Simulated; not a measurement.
# MoS2/WS2 (heterobilayer): band gap by G0W0 on PBEsol

Aim: the quasiparticle gap of MoS2/WS2 (heterobilayer), starting from PBEsol.

Calculated with an electronic-structure code; PBEsol, then G0W0 on it, plane waves, PAW.

## (1) The starting structure

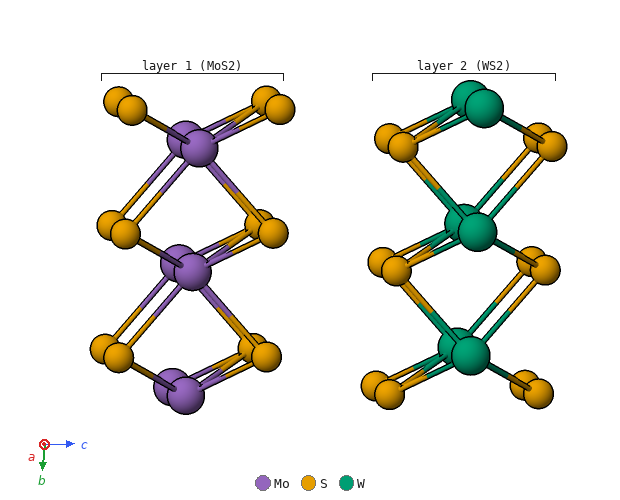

The starting structure, seen from the side, with the c axis across the page (molybdenum purple, sulfur orange, tungsten teal). 2×3×1 cells are drawn.

The cell holds 6 atoms: 1 Mo, 4 S and 1 W. Its edges and angles: a = 3.116 Å, b = 3.116 Å, c = 41.200 Å, α = 90.0°, β = 90.0°, γ = 120.0°. Regions: layer 1 (MoS2), 3 atoms (1 Mo and 2 S); layer 2 (WS2), 3 atoms (1 W and 2 S). Vacuum lies along c.

The structure was relaxed with PBEsol-D3(BJ). The runs that relaxed it are not among those shown. Spin-orbit coupling is left out unless a step names it. The default PAW set here is soft_1. Its files were made with PBE; for other functionals the partial waves and projectors stay those of PBE. The Coulomb interaction is cut off across the vacuum.

## (2) The PBEsol band structure

Levels along a band path and on the mesh show where this functional puts the band edges.

This step: DFT, PBEsol, plane waves, PAW.

Contents of input.yaml:

```yaml
crystal:
  lattice:
    - [3.1163843718, 0.0, 0.0]
    - [-1.5581921859, 2.6988680339, 0.0]
    - [0.0, 0.0, 41.2]
  atoms:
    - { symbol: Mo, position: [0.3333333333, 0.6666666667, 0.4284835154] }
    - { symbol: S, position: [0.6666666667, 0.3333333333, 0.4664004256] }
    - { symbol: S, position: [0.6666666667, 0.3333333333, 0.3905485319] }
    - { symbol: W, position: [0.6666666667, 0.3333333333, 0.5712424273] }
    - { symbol: S, position: [0.3333333333, 0.6666666667, 0.6094514681] }
    - { symbol: S, position: [0.3333333333, 0.6666666667, 0.5330469004] }
  periodic: [true, true, false]
kpoints:
  mp_grid: { grid: [9, 9, 1] }
  band_path:
    path:
      - [0, 0, 0]
      - [0.5, 0, 0]
      - [0.3333333333333, 0.3333333333333, 0]
      - [0, 0, 0]
    npoints: 10
hamiltonian:
  xc: pbesol
  pseudopotentials: { kind: paw, paw: { folder: "./paw" } }
scf:
  occupations: { method: fermi_dirac, width: 0.02 }
  n_extra_bands: 6
output:
  eigenvalues: true
  write_density: true
  write_potential: true
  elf: true
  volumetric_format: npy
```

The run is started by

```bash
dft run input.yaml --threads 3 --pin off --max-ram 92160MiB --backend cuda --events-out ev --progress --plain --runs-dir out --devices 1 --max-vram 13GiB
```

Numbers of over 12 decimals in the logs are rounded to 6 here.

Output:

```text
Warning: <dir> the record states the generating functional pbe (its physics header spells it `PBE`), which answers neither for hamiltonian.xc's functional nor for the pbesol family's — results may be inconsistent (PPs are generated against a specific XC)
Warning: <dir> the record states the generating functional pbe (its physics header spells it `PBE`), which answers neither for hamiltonian.xc's functional nor for the pbesol family's — results may be inconsistent (PPs are generated against a specific XC)
Warning: <dir> the record states the generating functional pbe (its physics header spells it `PBE`), which answers neither for hamiltonian.xc's functional nor for the pbesol family's — results may be inconsistent (PPs are generated against a specific XC)
scf.n_extra_bands = 6 over 26 filled bands (N_el = 52.0): the run solves 32 bands
GPUs: using 1 of 1 available (devices: 1).
Engine: dft, x86_64-unknown-linux-gnu
Pseudopotentials: kind: paw
Pseudopotential: Mo, paw, valence charge 14, recommended cutoff 420 eV (normal), <dir>
Pseudopotential: S, paw, valence charge 6, recommended cutoff 420 eV (normal), <dir>
Pseudopotential: W, paw, valence charge 14, recommended cutoff 420 eV (normal), <dir>
Functional definition: PBEsol
  exchange = pbesol_x
  correlation = pbesol_c
device memory: the entry about to start is reckoned to put 3.0 GiB on a device that reports 61.1 GiB free (of which the cap on the GPU budget leaves the run 13.0 GiB)
GPU FFT provider: cuFFT
GPU libraries: cuBLAS 13.8.2, cuFFT 12.4.0, cuSOLVER 12.3.4
Crystal: 6 atoms, lattice volume = 346.521 Å³
Basis set: ecut = 420 eV, 6725 PW (Γ)
Bands: 32, of which v1, the nominal top of the filled ones, is band 26 counted from 1 (25 counted from 0)
Symmetry: 6 space group operations
Space group: P3m1 (ITA 156), of the structure as read, at distance tolerance 7.0e-5 Å
k-points: 12 of 81 (time reversal used)
Non-local potential: Mo, projectors of the file, l = 0: 3, l = 1: 2, l = 2: 2, l = 3: 1
Non-local potential: S, projectors of the file, l = 0: 2, l = 1: 2, l = 2: 1
Non-local potential: W, projectors of the file, l = 0: 3, l = 1: 2, l = 2: 2, l = 3: 1
PAW form: soft (Blöchl's): semilocal exchange-correlation on the pseudo side does not see the compensation charge
PAW frozen core: Mo, regenerated for the run's functional, and the local potential with it (the file was generated under x = pbe(κ = 0.804, μ = 0.219515), c = pbe(β = 0.066725))
PAW frozen core: S, regenerated for the run's functional, and the local potential with it (the file was generated under x = pbe(κ = 0.804, μ = 0.219515), c = pbe(β = 0.066725))
PAW frozen core: W, regenerated for the run's functional, and the local potential with it (the file was generated under x = pbe(κ = 0.804, μ = 0.219515), c = pbe(β = 0.066725))
PAW one-centre angular grid: Mo, 590 points (default); XC on 64 Gauss nodes
PAW one-centre angular grid: S, 110 points (default); XC on 64 Gauss nodes
PAW one-centre angular grid: W, 590 points (default); XC on 64 Gauss nodes
Initial wavefunctions: pseudopotential atomic-orbital guess
GPU buffer pool allocated for 165888 grid points (all kernels)
GPU transforms: local potential and band sums: pruned to the plane-wave sphere, on 24×24×288
Functional: x = pbesol(κ = 0.804, μ = 0.123457), c = pbesol(β = 0.046)
SCF iter   1: F=—  HF=-18702.022077 eV  |F-HF|=—  |Δ(HF+E_count)|=         —  Δρ=3.76e-2  dr2=6.79e0  ethr=3.10e-3  ⟨swp⟩=19.1  Hψ=3602  notcnv=0
preconditioner: auto → Resta (q_TF=auto, 1.989 Å⁻¹)  ε∞=2.9  [insulator: Δε(μ)=1.044 eV  Ē_g=8.797 eV  σ=0.020 eV  W_gap=1.00  n_scr=26 (ndim 8)  ℏωp=12.0 eV  f_vac=0.688  D(μ)=0.00/eV (n_scr^D=0)  ε∞_Penn≈2.9  vacuum switching on, ρ_ref=5.6e-3 e/Å³]
SCF iter   2: F=—  HF=-18700.825210 eV  |F-HF|=—  |Δ(HF+E_count)|=    1.20e0  Δρ=2.07e-2  dr2=4.19e0  ethr=3.10e-3  ⟨swp⟩=4.6  Hψ=1131  notcnv=0  defer=12
preconditioner: auto → LDOS  [insulator: Δε(μ)=0.095 eV  Ē_g=8.097 eV  σ=0.020 eV  W_gap=0.82  n_scr=26 (ndim 8)  ℏωp=12.0 eV  f_vac=0.689  D(μ)=0.27/eV (n_scr^D=4)  ε∞_Penn≈3.2  β→1.0]
SCF iter   3: F=—  HF=-18700.587235 eV  |F-HF|=—  |Δ(HF+E_count)|=   2.38e-1  Δρ=1.23e-2  dr2=2.36e0  ethr=3.10e-3  ⟨swp⟩=5.1  Hψ=1060  notcnv=0  defer=12
SCF iter   4: F=—  HF=-18700.442907 eV  |F-HF|=—  |Δ(HF+E_count)|=   1.44e-1  Δρ=8.17e-3  dr2=2.50e0  ethr=3.10e-3  ⟨swp⟩=4.3  Hψ=774  notcnv=0  defer=12
SCF iter   5: F=—  HF=-18700.223235 eV  |F-HF|=—  |Δ(HF+E_count)|=   2.20e-1  Δρ=3.32e-3  dr2=1.13e-1  ethr=3.10e-3  ⟨swp⟩=3.8  Hψ=649  notcnv=0
SCF iter   6: F=—  HF=-18700.245645 eV  |F-HF|=—  |Δ(HF+E_count)|=   2.24e-2  Δρ=3.20e-3  dr2=2.16e-1  ethr=2.17e-4  ⟨swp⟩=4.2  Hψ=916  notcnv=0  defer=24
SCF iter   7: F=—  HF=-18700.226858 eV  |F-HF|=—  |Δ(HF+E_count)|=   1.88e-2  Δρ=1.54e-3  dr2=5.39e-2  ethr=2.17e-4  ⟨swp⟩=5.3  Hψ=1293  notcnv=0
SCF iter   8: F=—  HF=-18700.220990 eV  |F-HF|=—  |Δ(HF+E_count)|=   5.87e-3  Δρ=6.93e-4  dr2=6.68e-3  ethr=1.04e-4  ⟨swp⟩=4.2  Hψ=712  notcnv=0
SCF iter   9: F=—  HF=-18700.220163 eV  |F-HF|=—  |Δ(HF+E_count)|=   8.27e-4  Δρ=2.21e-4  dr2=2.41e-4  ethr=1.28e-5  ⟨swp⟩=3.2  Hψ=857  notcnv=0
SCF iter  10: F=—  HF=-18700.220189 eV  |F-HF|=—  |Δ(HF+E_count)|=   2.63e-5  Δρ=9.32e-5  dr2=3.31e-5  ethr=4.63e-7  ⟨swp⟩=3.7  Hψ=978  notcnv=0  defer=4
SCF iter  11: F=—  HF=-18700.220521 eV  |F-HF|=—  |Δ(HF+E_count)|=   3.32e-4  Δρ=2.97e-5  dr2=1.05e-5  ethr=6.36e-8  ⟨swp⟩=3.1  Hψ=795  notcnv=0  defer=4
SCF iter  12: F=—  HF=-18700.220520 eV  |F-HF|=—  |Δ(HF+E_count)|=   1.18e-6  Δρ=9.08e-6  dr2=6.60e-7  ethr=2.03e-8  ⟨swp⟩=2.9  Hψ=708  notcnv=0  defer=4
SCF iter  13: F=—  HF=-18700.220520 eV  |F-HF|=—  |Δ(HF+E_count)|=   4.19e-8  Δρ=4.37e-6  dr2=4.20e-7  ethr=1.27e-9  ⟨swp⟩=3.6  Hψ=839  notcnv=0  defer=4
SCF iter  14: F=—  HF=-18700.220520 eV  |F-HF|=—  |Δ(HF+E_count)|=   6.36e-9  Δρ=2.96e-6  dr2=1.49e-7  ethr=8.08e-10  ⟨swp⟩=3.0  Hψ=643  notcnv=0  defer=4
SCF iter  15: F=-18700.220520 eV  HF=-18700.220520 eV  |F-HF|=4.50e-8  |Δ(HF+E_count)|=   6.75e-9  Δρ=1.30e-6  dr2=4.87e-8  ethr=1.92e-10  ⟨swp⟩=9.6  Hψ=1306  notcnv=0
SCF 1 converged in 15 iterations: F = -18700.220520 eV  dr2 = 4.87e-8
  greatest PAW one-centre occupation: 0.999 electrons in one spin orbital (limit 2), on the W atom at site 3 (counted from 0), in its partial waves of l = 0
device memory: the entry about to start is reckoned to put 3.9 GiB on a device that reports 54.3 GiB free (of which the cap on the GPU budget leaves the run 13.0 GiB)
NSCF: frozen V_eff on 31 k-points
WARN: The output density's exchange-correlation potential varies sharply where the density is thin. Do not read a vacuum level from v_tot or v_xc, or from such a field of the output density. On a cell that repeats whose density bears no net charge and no dipole along the vacuum's axis use v_es (v_loc + v_h of the components); under efield.dipole_correction with no amplitude use v_es + v_field, which holds any externa [...]
SCF converged after 15 iterations
Free energy (F): -18700.220520 eV
Harris-Foulkes:  -18700.220520 eV  (|F-HF|=4.50e-8)
Internal energy: -18700.220520 eV  (E = F + TS)
E sigma→0 (E₀):  -18700.220520 eV
Fermi energy:    -4.680051 eV
--- Per-component energies (eV) ---
  E_band       = -1200.479747
  E_kinetic    = 1273.131213
  E_local      = -196547.632446  (includes V_loc(G=0)·N_el)
  E_nonlocal   = 266.173106
  E_hartree    = 97478.106530
  E_xc         = -796.186336
  E_vxc        = -784.678267  (∫ρ·V_xc dr)
  E_paw        = -13974.555010  (= ΣΔE_a)
  E_vpaw       = -363.671006  (= ΣTr[D̂ρ^β])
  E_aug_tail   = 0.000194  (compensation charges beyond the density's cutoff)
  E_ewald      = 93600.063273
  E_core_change = 0.678955  (= ΣΔE_core)
  E_smearing   = -0.000000  (= −TS)
  E_closure    = 0.000000  (closes the sum)
  Σ components = -18700.220520   (vs F -18700.220520, Δ=0.00e0)
--- Band table (eV; the first three rows and the last of 12) ---
  k-point 0: bands = [... 22 lower, -7.2437, -7.2437, -6.2355, -5.2400, -2.9896, -2.9896, -2.7684, -2.7684, ... 2 higher]
  k-point 1: bands = [... 22 lower, -7.2082, -6.8005, -6.2578, -5.5922, -3.1959, -3.1485, -2.9889, -2.9428, ... 2 higher]
  k-point 2: bands = [... 22 lower, -7.4691, -7.0089, -6.6017, -6.4972, -3.7639, -3.3773, -3.2893, -3.0043, ... 2 higher]
  k-point 11: bands = [... 22 lower, -8.0957, -8.0917, -5.9677, -5.7251, -4.0223, -3.6655, -3.2101, -2.2881, ... 2 higher]
```

The job ended after 17 s (1 × NVIDIA H100 80GB HBM3 (shared by 6 runs) with 3 threads of AMD EPYC 7R13 (Zen 3), shared host; peak memory 1 GiB).

Numbers from this step:

| Property | Result |
| --- | --- |
| filled bands | 26 |
| gap | 1.080 eV |
| valence top at | Γ |
| conduction bottom at | k = (0.167, 0.167, 0.000) |
| least direct gap | 1.703 eV |
| cell height | 41.20 Å |
| thickness between outer atoms | 9.019 Å |
| ionisation potential (top face) | 5.214 eV |
| electron affinity (top face) | 4.134 eV |

Over mesh and path the gap is 1.080 eV, from k = Γ to k = (0.167, 0.167, 0.000). The least direct gap found is 1.703 eV, at k = (0.333, 0.333, 0.000). On the 9×9×1 mesh alone the same run gives 1.170 eV, so that mesh misses an edge of PBEsol: 1.170 − 1.080 = +0.090 eV. The program's warnings for this run: pseudo functional mismatch; xc potential rough in thin density.

Electronic bands along the path, in eV, zero at the top of the highest nominally filled band:

| point | band 23 | band 24 | band 25 | band 26 | band 27 | band 28 | band 29 | band 30 |
| --- | --- | --- | --- | --- | --- | --- | --- | --- |
| Γ | -2.00 | -2.00 | -1.00 | 0.00 | 2.25 | 2.25 | 2.47 | 2.47 |
| M | -1.68 | -1.52 | -1.47 | -1.36 | 1.81 | 2.29 | 2.65 | 3.03 |
| K | -2.86 | -2.85 | -0.73 | -0.49 | 1.22 | 1.57 | 2.03 | 2.95 |
| Γ | -2.00 | -2.00 | -1.00 | 0.00 | 2.25 | 2.25 | 2.47 | 2.47 |

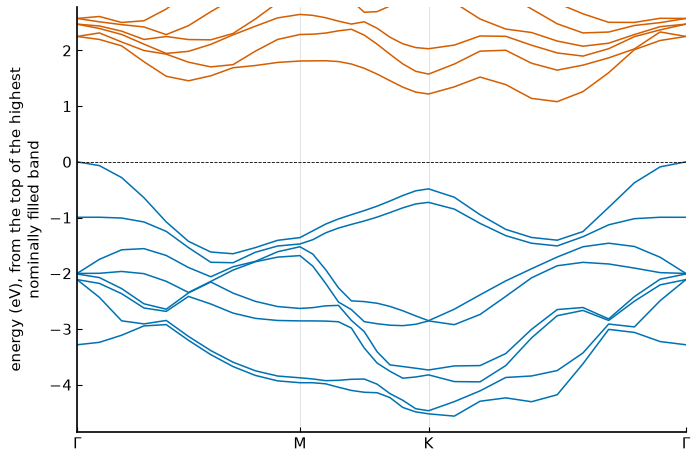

Electronic bands along the path; lines of filled and empty bands in two colours.

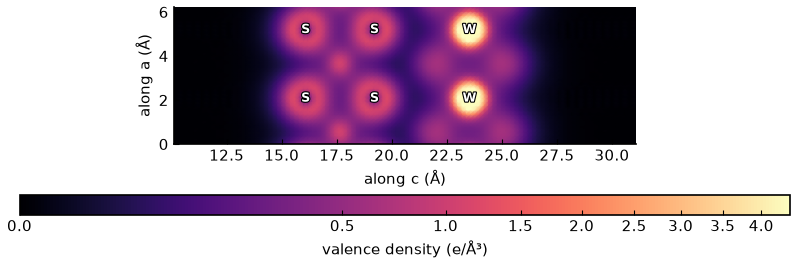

Valence density in the ca plane at fractional y = 0.333, with atoms of S and W within 0.2 Å of it. It is the smooth field of the valence electrons, not physical close to the nuclei. The colour scale is stretched toward low values. The far vacuum is left out of the map.

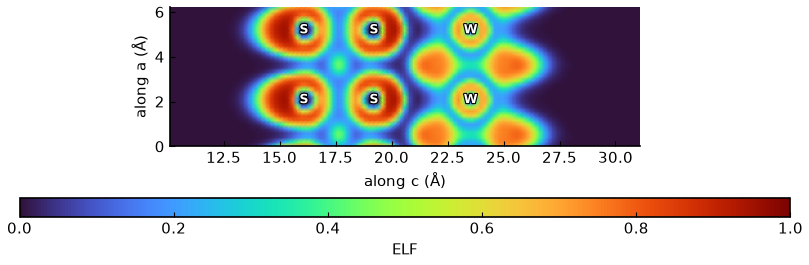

ELF in the ca plane at fractional y = 0.333, with atoms of S and W within 0.2 Å of it. It is the smooth field of the valence electrons, not physical close to the nuclei. The far vacuum is left out of the map.

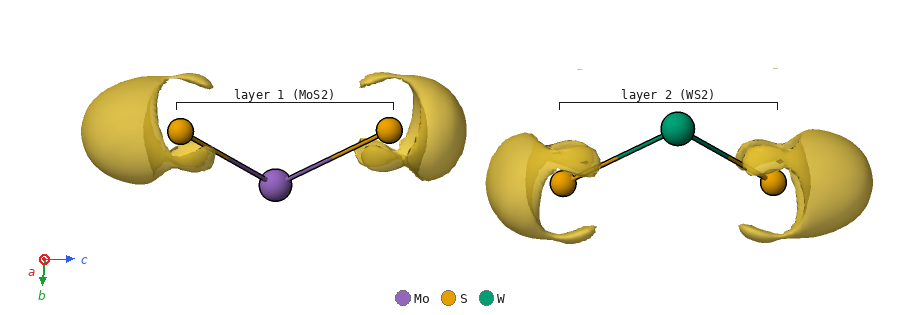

Surface of ELF = 0.85.

(Part 1 of 2 ends here.)

[Paths, hosts, dates, memory and timing lines, banners, echoed tables and standing remarks are left out of the program output.]

[Logs are printed without paths, hosts, clocks, repeated set-up lines and the standing remarks that a program may print on its own settings, such as how far it seeks lower states.]

[Runs of the session that timed out or met a known fault of the program may be left out.]

[Cells called generated may have been cut or substituted from an entry of the Crystallography Open Database or the Materials Project.]

[Hosts, paths, dates, database ids (printed as entryN), source tags and the programs' standing remarks are cut or masked in the printed files.]
